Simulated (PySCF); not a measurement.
## Electronic structure of C5H10O2Si in real space

```xyz
18

C    -1.4668    1.4896   -1.2146
C    -1.5034    0.6782   -0.1570
C    -1.0669   -0.7561   -0.1594
C     0.2980   -0.9451    0.4966
C     1.4263   -0.4294   -0.3545
O     1.3827   -0.2859   -1.5524
O     2.5374   -0.1656    0.3397
Si    3.8830    0.3990   -0.5732
H    -1.7779    2.5352   -1.1421
H    -1.1128    1.1347   -2.1873
H    -1.8439    1.0771    0.8078
H    -1.8047   -1.3700    0.3821
H    -1.0160   -1.1341   -1.1915
H     0.5081   -2.0162    0.6665
H     0.3589   -0.4670    1.4862
H     4.9205    0.6068    0.4717
H     3.5540    1.6848   -1.2414
H     4.3247   -0.6379   -1.5422
```

Geometry: PBE0-D3(BJ)/def2-SVP.

Level of theory: PBE0/pcSseg-1, SCF density, gas phase, non-relativistic (PySCF 2.14.0).

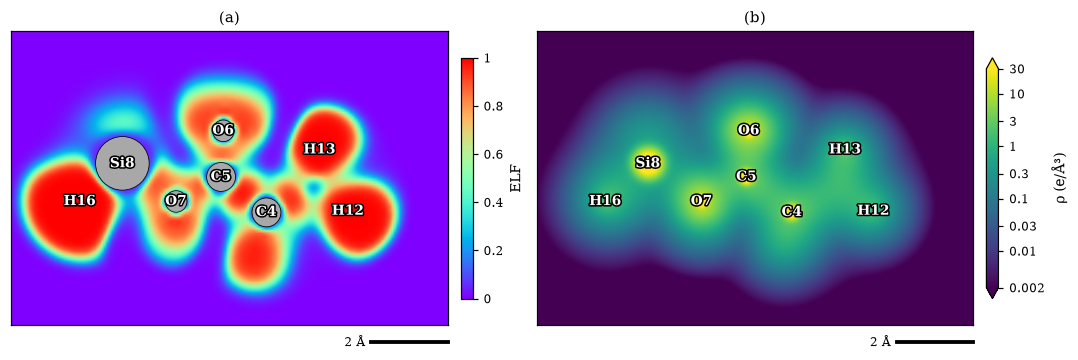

Figure 1. (a) electron localisation function; (b) electron density on the plane of atoms O6, C5 and O7. Grey discs cover the atomic cores in the ELF map.

### Describe what can be read from this map.

The section cuts through C, O, Si and H sites.
C–O (1.21 Å): ρ is about 3.3 e/Å³ halfway; the ELF peaks at about 0.85 between the atoms: a short, multiple covalent bond.
Si–O (1.72 Å): ρ is about 0.97 e/Å³ halfway; the ELF peaks at about 0.90 between the atoms; a shared but strongly polarised pair.
C–O (1.34 Å): ρ at the midpoint is about 2.5 e/Å³; the ELF peaks at about 0.90 between the atoms: a polar covalent bond.
C–C (1.50 Å): ρ is about 1.8 e/Å³ halfway; the ELF peaks at about 0.95 between the atoms: a shared electron pair.
Si–H (1.49 Å): the density is about 0.8 e/Å³ at the midpoint; the ELF climbs to about 1 towards the hydrogen, as it does in any bond to H.
The ELF also peaks beside O7 and O6, away from the bonds: lone-pair regions.

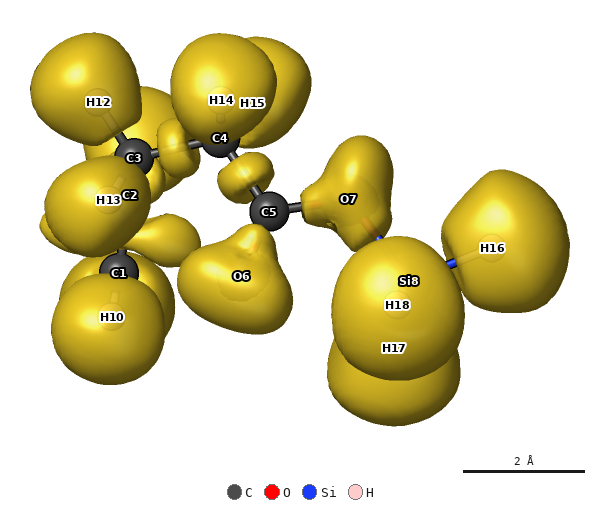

Figure 2. Isosurface of the ELF at 0.75 (yellow), seen at an oblique angle. Core shells and regions of very low density are left out.

### Identify the bonds, lone pairs and shells in this picture.

The ELF exceeds this value in four regions between bonded C–C atoms (shared pairs), ten regions around hydrogen nuclei and two regions on O in which the atom's valence shell and bonds are merged.


 C–C (1.33 Å): the ELF peaks at about 0.90 between the atoms; a short, multiple covalent bond.

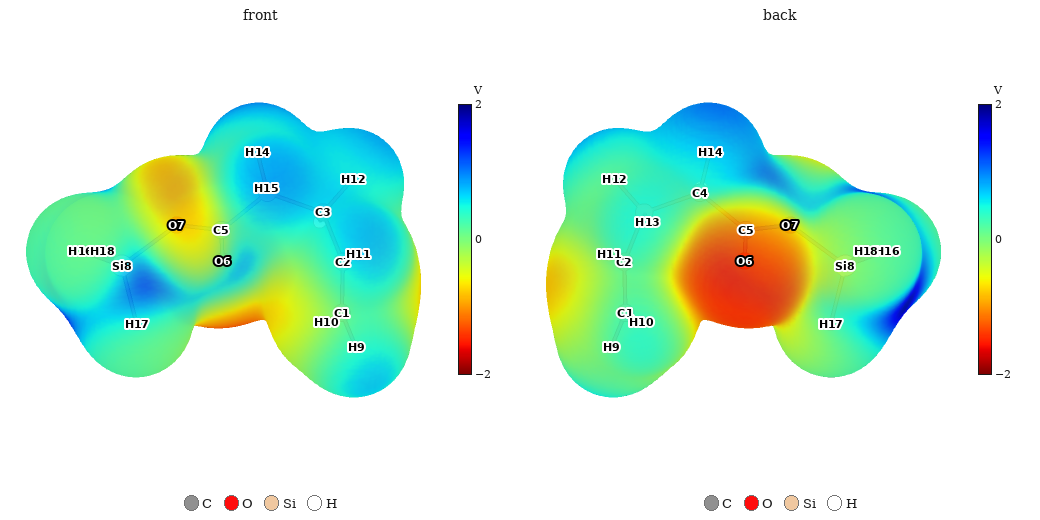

Figure 3. The molecular electrostatic potential painted on the density surface at 0.002 e/bohr³, seen from the front and from behind; red is negative and blue positive.

### Where is the surface potential most negative and most positive?

The most negative region (about −1.5 V) lies over O6, the most positive (about +1.6 V) over Si8. O6 is a likely acceptor of a hydrogen bond.

Time and hardware: the PBE0/pcSseg-1 NMR shielding run behind this (18 atoms in its input) took 37 s of wall time on one thread of Arm Neoverse V1, with a peak memory of 1 GiB. The host was shared with other jobs.
